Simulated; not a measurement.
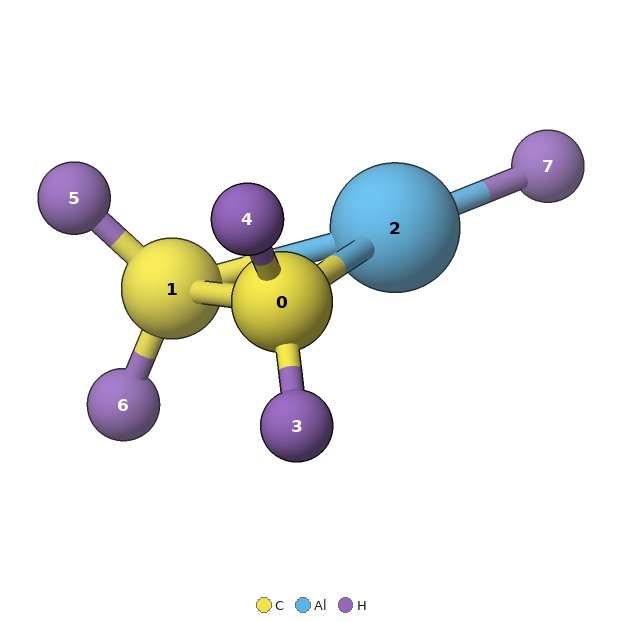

The structure as it stands in the input. Atoms are numbered from 0, in the order of the input.

Input:

```yaml
crystal:
  periodic: [false, false, false]
  atoms:
    - {symbol: C, position_ang: [-0.720477, 0.214947, -0.471521]}
    - {symbol: C, position_ang: [0.762368, 0.479068, 0.020700]}
    - {symbol: Al, position_ang: [-0.018256, -1.127499, 0.683874]}
    - {symbol: H, position_ang: [-0.823882, 0.058983, -1.544175]}
    - {symbol: H, position_ang: [-1.450912, 0.946724, -0.130058]}
    - {symbol: H, position_ang: [0.884912, 1.363170, 0.644356]}
    - {symbol: H, position_ang: [1.512230, 0.474108, -0.768801]}
    - {symbol: H, position_ang: [-0.053984, -2.466603, 1.509824]}
basis:
  gaussian: {orbitals: def2-SVP}
hamiltonian: {xc: {name: BLYP}, dispersion: d4}
md: {timestep: 1 fs, n_steps: 50, ensemble: nve, temperature: 1000, initial_velocities: maxwell_boltzmann, seed: 495}
```

It was started with:

```sh
dft run in.yaml --threads 2 --pin off --events-out ev --progress --plain --max-ram 4352MiB
```

What the program printed (its end):

```
mean field -8744.93695192 eV, -321.3705054517 hartree, gradient 2.4e-5 eV, S^2 0.000000; 1 other end points of the search recorded, 0 dependent functions left out
the calculation of the forces begins
reference -8744.93725078 eV, -321.3705164349 hartree; 15, 15 occupied and 56, 56 virtual orbitals, 799 factors
md step    50: t =    50.00 fs  T =   533.2 K  F+E_penalty+E_count = -8745.20147936 eV  E_kin = 0.413505 eV  conserved = -8744.78797423 eV  (27 SCF iters, 5 dispersion substeps)
Total energy: -8745.20177822 eV, -321.3802376391 hartree
Atom 0 at    -0.719813     0.218939    -0.446970 Å, force    -2.052557     0.374406    -1.891414 eV/Å
Atom 1 at     0.707585     0.469203     0.018889 Å, force     2.780960     2.355196     1.416840 eV/Å
Atom 2 at     0.008714    -1.110448     0.675153 Å, force    -0.737040    -1.739292     1.156962 eV/Å
Atom 3 at    -0.813096    -0.004063    -1.563901 Å, force     0.086408     0.343196     0.852953 eV/Å
Atom 4 at    -1.579736     0.901784    -0.169272 Å, force     0.815118    -0.283493     0.011102 eV/Å
Atom 5 at     1.116413     1.357983     0.679679 Å, force    -1.044109    -1.146721    -1.200106 eV/Å
Atom 6 at     1.505944     0.201730    -0.692200 Å, force     0.047809     0.285419    -0.460074 eV/Å
Atom 7 at    -0.238201    -2.467482     1.419314 Å, force     0.103411    -0.188712     0.113737 eV/Å
Dipole moment:     0.092862    -0.112277     0.053189 e Å
```

The calculation finished and met its thresholds.

The run behind this (8 atoms in its input) needed 46 s of wall time on 2 threads of Arm Neoverse V1. The host was shared, so the time is rough. The program was a development build.
